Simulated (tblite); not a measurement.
## Frequency calculation, with input and output: C₃H₉N

The run: frequency calculation of C₃H₉N. Method and program: GFN2-xTB harmonic vibrations, gas phase (tblite 0.8.0).

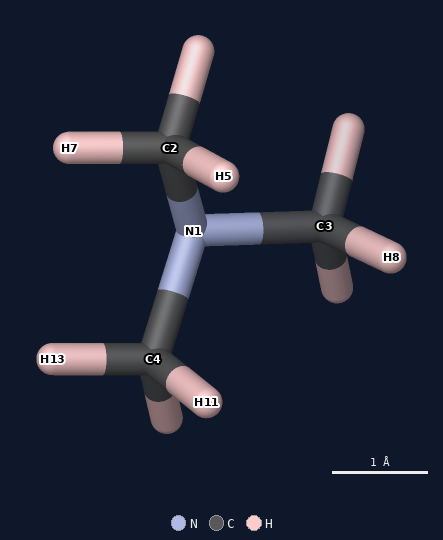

Fig. 1: The structure as given in the input (stick view, seen at a tilt; atoms are numbered from 1 in the order of the input). Bond lengths as drawn: C–H 1.09 to 1.10 Å and C–N 1.45 Å.

Input:
```
{"job": {"kind": "ir", "xc": "GFN2-xTB", "basis": "xTB"}, "charge": 0, "multiplicity": 1}
N      0.133559    -0.108427     0.525701
C      0.217638     1.328902     0.381195
C     -1.225913    -0.575934     0.359059
C      1.038401    -0.778696    -0.383103
H     -0.057511     1.672510    -0.629542
H     -0.449673     1.800241     1.100985
H      1.237443     1.649066     0.590462
H     -1.636860    -0.348864    -0.638311
H     -1.253512    -1.654409     0.507768
H     -1.859009    -0.105821     1.110457
H      0.802057    -0.583715    -1.441993
H      0.989304    -1.852551    -0.209620
H      2.055300    -0.441328    -0.187106
```

The first line tells a small driver script what to run in tblite; the rest is the geometry in Å.

Machine: 1 CPU thread, shared host.

Command:
```bash
OMP_NUM_THREADS=1 python <driver script> task.json out
```

Output:
```
mode    cm-1     km/mol
  1     217.9      0.00
  2     236.2      0.25
  3     237.7      0.26
  4     372.2     11.41
  5     422.6      0.65
  6     423.9      0.65
  7     872.0     20.79
  8    1025.1      0.00
  9    1060.1      8.65
 10    1060.6      8.14
 11    1080.4      9.04
 12    1080.6      9.15
 13    1190.3     15.65
 14    1276.1      4.99
 15    1277.3      5.18
 16    1412.8      2.85
 17    1412.9      2.86
 18    1429.2      0.01
 19    1486.5      2.32
 20    1486.9      4.09
 21    1487.1      3.85
 22    1495.7      1.67
 23    1495.8      1.62
 24    1505.1     10.60
 25    2832.0     25.89
 26    2832.6     26.29
 27    2847.6    245.80
 28    3008.4      2.01
 29    3013.8      6.27
 30    3015.1     14.44
 31    3017.0     26.87
 32    3018.6     82.09
 33    3020.3    107.11
ZPE 308.940  H(298)-E 326.087  G(298)-E 239.444 kJ/mol  S 290.60 J/(mol K)
```

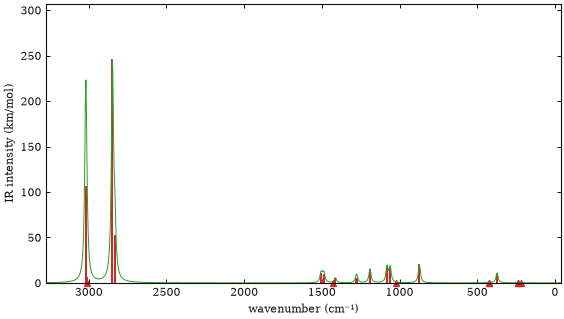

Fig. 2: Harmonic infrared spectrum, unscaled: sticks (degenerate modes added up, dark ones marked on the axis) with a Lorentzian envelope of 16 cm⁻¹ full width, scaled to the tallest stick. 33 modes from 218 to 3020 cm⁻¹, none imaginary. The strongest line is at 2848 cm⁻¹ (246 km/mol).

Results in brief:

| quantity | value |
| --- | --- |
| outcome | converged |
| total energy | −378.9100 eV |
| zero-point energy | 73.8380 kcal/mol |
| peak memory | 0.53 GiB |

Run time: the GFN2-xTB harmonic vibrations run behind this (13 atoms in its input) took 0.24 s on one thread of Arm Neoverse V1. The machine was shared with other jobs, which can slow a run.
